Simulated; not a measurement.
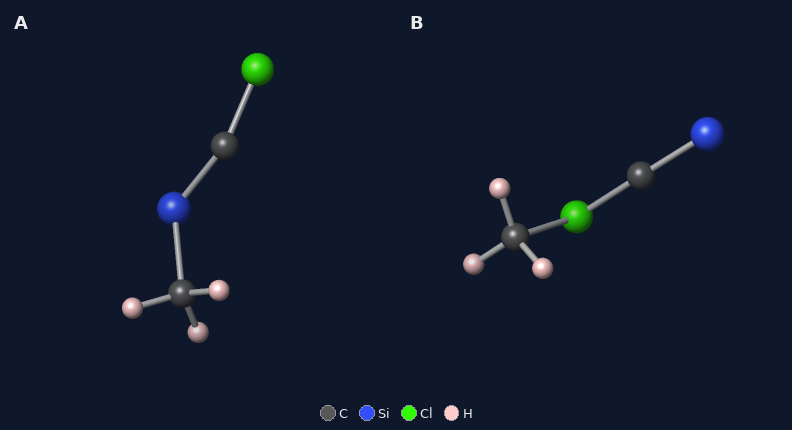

2 stationary structures of one formula. Geometries: PBE0-D4/def2-TZVP. Electronic energies: PBE0-D4/def2-TZVPP, without zero-point energy. No frequency run is at hand to confirm each as a minimum. Each is one conformer, not always the lowest.

Which is lowest in energy, and by how much?

Answer. A is lowest; B lies 1.777 eV above it (Cs).

Of two timed runs behind this (PBE0-D4/def2-TZVPP), the shorter took 4.2 s of wall time and the longer 6.5 s, on 2 threads of Intel Xeon Platinum 8259CL. Shared hosts; development build.
